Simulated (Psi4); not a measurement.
## Single-point calculation of GeH2Br2

System: GeH2Br2, SMILES [Br][GeH2][Br].
Method: MP2/def2-TZVP, RHF (Psi4 1.11).

The geometry comes from this level: PBE0-D4/def2-TZVP.

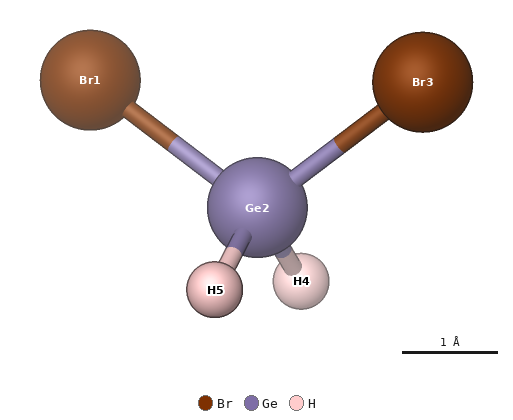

**Figure 1.** The structure (ball-and-stick view, seen at a tilt; atoms are numbered from 1 in the order of the input). Sticks mark near contacts. Bond lengths as drawn: Br–Ge 2.30 Å and Ge–H 1.53 Å.

Results in brief

- outcome: converged
- total energy: −7222.250287 hartree
- SCF energy: −7221.455447 hartree
- MP2 energy: −7222.250287 hartree
- correlation energy: −0.794840 hartree
- basis functions: 156
- HOMO of the SCF reference: −11.40 eV
- LUMO of the SCF reference: 2.29 eV
- hardware: 1 thread of AMD EPYC (Zen 5), 16 GiB of memory available, shared host
- wall time: 4.2 s
- peak memory: 0.4 GiB

The input (calc.py)
```python
import psi4

psi4.set_memory('1600 MB')
psi4.set_num_threads(1)
psi4.set_output_file('run.log', False)

m = psi4.geometry("""
Br    -0.832900     0.417500     1.958700
Ge    -0.101300     0.007800    -0.177700
Br     2.082000    -0.695700    -0.102900
H     -0.151400     1.321900    -0.958200
H     -0.946600    -1.125100    -0.761200
symmetry c1
""")

psi4.set_options({
    'basis': 'def2-TZVP',
    'scf_type': 'df',
    'num_frozen_docc': 27,
    'guess': 'modhuckel',
})

E = psi4.energy('mp2')
print(f'mp2 energy: {E:.10f} Eh')
```

Launch command:
```bash
python calc.py
```

What the program printed
```
h
    h
    h

    -----------------------------------------------------------------------

    Memory:     1.5 GiB
    Threads:    1
                ecpint, einsums, f̶o̶r̶t̶e̶, gauxc, gcp, g̶d̶m̶a̶, geometric, g̶p̶u̶_̶d̶f̶c̶c̶,
                i̶n̶t̶e̶g̶r̶a̶t̶o̶r̶x̶x̶, i̶p̶i̶, libefp, m̶d̶i̶, m̶p̶2̶d̶, m̶r̶c̶c̶, ooo,
                o̶p̶e̶n̶f̶e̶r̶m̶i̶o̶n̶p̶s̶i̶4̶, pcmsolver, p̶s̶i̶4̶f̶o̶c̶k̶c̶i̶, p̶s̶i̶x̶a̶s̶,
                p̶y̶e̶i̶n̶s̶u̶m̶s̶, r̶e̶s̶p̶, s̶i̶m̶i̶n̶t̶, s̶n̶s̶m̶p̶2̶,
                v̶2̶r̶d̶m̶_̶c̶a̶s̶s̶c̶f̶

   => Loading Basis Set <=

    Name: DEF2-TZVP
    Role: ORBITAL
    Keyword: BASIS

         ---------------------------------------------------------
                                   SCF
                              RHF Reference
                        1 Threads,   1525 MiB Core
         ---------------------------------------------------------

  ==> Geometry <==

    Molecular point group: c1
    Full point group: C1

    Geometry (in Angstrom), charge = 0, multiplicity = 1:

       Center              X                  Y                   Z               Mass
    ------------   -----------------  -----------------  -----------------  -----------------
         BR          -1.217811408432     0.508101184879     1.395813267472    78.918337600000
         GE          -0.486211408432     0.098401184879    -0.740586732528    73.921177761000
         BR           1.697088591568    -0.605098815121    -0.665786732528    78.918337600000
         H           -0.536311408432     1.412501184879    -1.521086732528     1.007825032230
         H           -1.331511408432    -1.034498815121    -1.324086732528     1.007825032230

  Running in c1 symmetry.

  Rotational constants: A =      0.17121  B =      0.03036  C =      0.02606 [cm^-1]
  Rotational constants: A =   5132.64570  B =    910.20991  C =    781.12814 [MHz]
  Nuclear repulsion =  735.847224160171777

  Charge       = 0
  Multiplicity = 1
  Electrons    = 104
  Nalpha       = 52
  Nbeta        = 52

  ==> Algorithm <==

  SCF Algorithm Type is DF.
  DIIS enabled.
  MOM disabled.
  Fractional occupation disabled.
  Guess Type is MODHUCKEL.
  Energy threshold   = 1.00e-08
  Density threshold  = 1.00e-08
  Integral threshold = 1.00e-12

  ==> Primary Basis <==

  Basis Set: DEF2-TZVP
    Blend: DEF2-TZVP
    Number of shells: 56
    Number of basis functions: 156
    Number of Cartesian functions: 177
    Spherical Harmonics?: true
    Max angular momentum: 3

   => Loading Basis Set <=

    Name: (DEF2-TZVP AUX)
    Role: JKFIT
    Keyword: DF_BASIS_SCF

  ==> Integral Setup <==

  DFHelper Memory: AOs need 0.154 GiB; user supplied 1.118 GiB.
  SCF_SUBTYPE=INCORE selected. In-core MEM_DF algorithm will be used.
  Using in-core AOs.

  ==> MemDFJK: Density-Fitted J/K Matrices <==

    J tasked:                   Yes
    K tasked:                   Yes
    wK tasked:                   No
    Memory [MiB]:              1144
    Algorithm:                 Core
    Schwarz Cutoff:           1E-12
    Mask sparsity (%):       5.4076
    Fitting Condition:        1E-10

   => Auxiliary Basis Set <=

  Basis Set: (DEF2-TZVP AUX)
    Blend: DEF2-UNIVERSAL-JKFIT
    Number of shells: 192
    Number of basis functions: 834
    Number of Cartesian functions: 1153
    Spherical Harmonics?: true
    Max angular momentum: 5

  Minimum eigenvalue in the overlap matrix is 6.3341652753E-03.
  Reciprocal condition number of the overlap matrix is 1.3433877867E-03.
    Using symmetric orthogonalization.

  ==> Pre-Iterations <==

   -------------------------------------------------------
    Irrep   Nso     Nmo     Nalpha   Nbeta   Ndocc  Nsocc
   -------------------------------------------------------
     A        156     156      52      52      52       0
   -------------------------------------------------------
    Total     156     156      52      52      52       0
   -------------------------------------------------------

  ==> Iterations <==

                           Total Energy        Delta E     RMS |[F,P]|

   @DF-RHF iter   1: -7220.69160604753961   -7.22069e+03   1.79190e-02 ADIIS/DIIS
   @DF-RHF iter   2: -7221.32596785122678   -6.34362e-01   6.38441e-03 ADIIS/DIIS
   @DF-RHF iter   3: -7221.43801388317206   -1.12046e-01   2.27087e-03 ADIIS/DIIS
   @DF-RHF iter   4: -7221.45468428009281   -1.66704e-02   2.14406e-04 ADIIS/DIIS
   @DF-RHF iter   5: -7221.45533554877784   -6.51269e-04   7.75656e-05 DIIS
   @DF-RHF iter   6: -7221.45544206888826   -1.06520e-04   1.17747e-05 DIIS
   @DF-RHF iter   7: -7221.45544639786567   -4.32898e-06   3.37564e-06 DIIS
   @DF-RHF iter   8: -7221.45544682073250   -4.22867e-07   1.01310e-06 DIIS
   @DF-RHF iter   9: -7221.45544686309404   -4.23615e-08   3.14254e-07 DIIS
   @DF-RHF iter  10: -7221.45544686656558   -3.47154e-09   9.16829e-08 DIIS
   @DF-RHF iter  11: -7221.45544686675112   -1.85537e-10   1.98450e-08 DIIS
   @DF-RHF iter  12: -7221.45544686674475    6.36646e-12   3.67639e-09 DIIS
  Energy and wave function converged.

  ==> Post-Iterations <==

    Orbital Energies [Eh]
    ---------------------

    Doubly Occupied:

       1A   -490.024053     2A   -490.024048     3A   -405.307923
       4A    -65.166852     5A    -65.166848     6A    -58.521747
       7A    -58.521743     8A    -58.520832     9A    -58.520828
      10A    -58.520797    11A    -58.520793    12A    -52.213535
      13A    -46.301939    14A    -46.301417    15A    -46.300469
      16A     -9.840293    17A     -9.840289    18A     -7.451105
      19A     -7.451101    20A     -7.446399    21A     -7.446395
      22A     -7.446251    23A     -7.446247    24A     -7.257732
      25A     -5.234842    26A     -5.233500    27A     -5.231212
      28A     -3.192995    29A     -3.192988    30A     -3.190710
      31A     -3.190702    32A     -3.190534    33A     -3.190529
      34A     -3.184810    35A     -3.184808    36A     -3.184804
      37A     -3.184802    38A     -1.710398    39A     -1.709939
      40A     -1.706060    41A     -1.704273    42A     -1.703059
      43A     -1.032623    44A     -1.005534    45A     -0.730160
      46A     -0.541278    47A     -0.510075    48A     -0.496850
      49A     -0.434820    50A     -0.432572    51A     -0.421688
      52A     -0.418884

    Virtual:

      53A      0.083986    54A      0.108652    55A      0.131167
      56A      0.168026    57A      0.259091    58A      0.274230
      59A      0.281346    60A      0.282605    61A      0.288027
      62A      0.315719    63A      0.327137    64A      0.363346
      65A      0.367331    66A      0.380543    67A      0.380997
      68A      0.396934    69A      0.409158    70A      0.424503
      71A      0.447889    72A      0.481586    73A      0.555126
      74A      0.564367    75A      0.575878    76A      0.605475
      77A      0.620680    78A      0.639937    79A      0.670073
      80A      0.699638    81A      0.701062    82A      0.739670
      83A      0.779313    84A      1.028063    85A      1.038995
      86A      1.070327    87A      1.131874    88A      1.140854
      89A      1.156050    90A      1.168199    91A      1.210408
      92A      1.257167    93A      1.294070    94A      1.329175
      95A      1.336862    96A      1.357947    97A      1.396471
      98A      1.599066    99A      1.599626   100A      1.602897
     101A      1.618614   102A      1.650041   103A      1.666158
     104A      1.679108   105A      1.692588   106A      1.757258
     107A      1.785144   108A      1.787141   109A      1.809190
     110A      1.810605   111A      1.812776   112A      1.813483
     113A      1.820620   114A      1.867966   115A      1.883161
     116A      1.887006   117A      1.901454   118A      1.910731
     119A      1.923378   120A      1.963072   121A      1.984260
     122A      2.060370   123A      2.062153   124A      2.133417
     125A      2.140775   126A      2.169914   127A      2.206525
     128A      2.207152   129A      2.249432   130A      2.275768
     131A      2.400857   132A      2.640125   133A      2.706876
     134A      2.772014   135A      2.914815   136A      3.013932
     137A      3.034823   138A      3.100195   139A      3.197556
     140A      3.251810   141A      4.422985   142A      4.434266
     143A      4.446161   144A      4.451954   145A      4.452213
     146A      4.455691   147A      4.531247   148A      4.547998
     149A      4.570088   150A      4.575444   151A      4.787198
     152A      5.068285   153A      5.189950   154A      6.020314
     155A      8.063511   156A      8.119599

    Final Occupation by Irrep:
              A
    DOCC [    52 ]
    NA   [    52 ]
    NB   [    52 ]

  @DF-RHF Final Energy: -7221.45544686674475

   => Energetics <=

    Nuclear Repulsion Energy =            735.8472241601717769
    One-Electron Energy =              -11531.1951641428968287
    Two-Electron Energy =                3573.8924931159804146
    Total Energy =                      -7221.4554468667447509

Computation Completed

Properties will be evaluated at   0.000000,   0.000000,   0.000000 [a0]

Properties computed using the SCF density matrix

 Multipole Moments:

 ------------------------------------------------------------------------------------
     Multipole            Electronic (a.u.)      Nuclear  (a.u.)        Total (a.u.)
 ------------------------------------------------------------------------------------

 L = 1.  Multiply by 2.5417464519 to convert [e a0] to [Debye]
 Dipole X            :          0.8169204           -1.2318869           -0.4149665
 Dipole Y            :         -0.1653120            0.2492988            0.0839868
 Dipole Z            :          1.2445634           -1.8765362           -0.6319727
 Magnitude           :                                                    0.7606843

 ------------------------------------------------------------------------------------

	total time  =          3 seconds =       0.05 minutes

  //>>>>>>>>>>>>>>>>>>>>>>>>>>>>>>>>>>>//
  //               DFMP2               //
  //<<<<<<<<<<<<<<<<<<<<<<<<<<<<<<<<<<<//

   => Loading Basis Set <=

    Name: (DEF2-TZVP AUX)
    Role: RIFIT
    Keyword: DF_BASIS_MP2

	 --------------------------------------------------------
	                          DF-MP2
	      2nd-Order Density-Fitted Moller-Plesset Theory
	              RMP2 Wavefunction,   1 Threads

	 --------------------------------------------------------

   => Auxiliary Basis Set <=

  Basis Set: (DEF2-TZVP AUX)
    Blend: DEF2-TZVP-RI
    Number of shells: 125
    Number of basis functions: 507
    Number of Cartesian functions: 680
    Spherical Harmonics?: true
    Max angular momentum: 5

	 --------------------------------------------------------
	                 NBF =   156, NAUX =   507
	 --------------------------------------------------------
	   CLASS    FOCC     OCC    AOCC    AVIR     VIR    FVIR
	   PAIRS      27      52      25     104     104       0
	 --------------------------------------------------------

	-----------------------------------------------------------
	 ==================> DF-MP2 Energies <====================
	-----------------------------------------------------------
	 Reference Energy          =   -7221.4554468667447509 [Eh]
	 Singles Energy            =      -0.0000000000000000 [Eh]
	 Same-Spin Energy          =      -0.2413544520037666 [Eh]
	 Opposite-Spin Energy      =      -0.5534854028327759 [Eh]
	 Correlation Energy        =      -0.7948398548365425 [Eh]
	 Total Energy              =   -7222.2502867215816877 [Eh]
	-----------------------------------------------------------
	 ================> DF-SCS-MP2 Energies <==================
	-----------------------------------------------------------
	 SCS Same-Spin Scale       =       0.3333333333333333 [-]
	 SCS Opposite-Spin Scale   =       1.2000000000000000 [-]
	 SCS Same-Spin Energy      =      -0.0804514840012555 [Eh]
	 SCS Opposite-Spin Energy  =      -0.6641824833993311 [Eh]
	 SCS Correlation Energy    =      -0.7446339674005866 [Eh]
	 SCS Total Energy          =   -7222.2000808341454103 [Eh]
	-----------------------------------------------------------

	total time  =          0 seconds =       0.00 minutes
```

Standard output
```
mp2 energy: -7222.2502867216 Eh
```

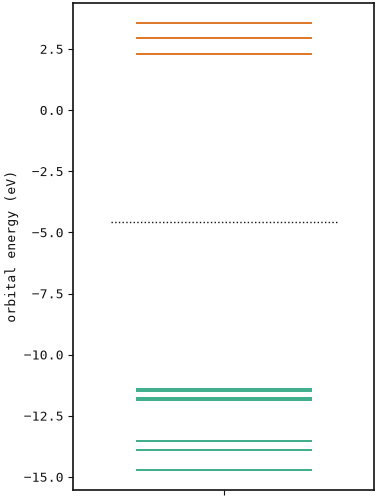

**Figure 2.** Orbital energies near the frontier (SCF reference); the dotted line parts filled from empty levels, and levels within 0.02 eV of each other stand side by side. Highest filled −11.40 eV, lowest empty 2.29 eV, 13.69 eV apart.
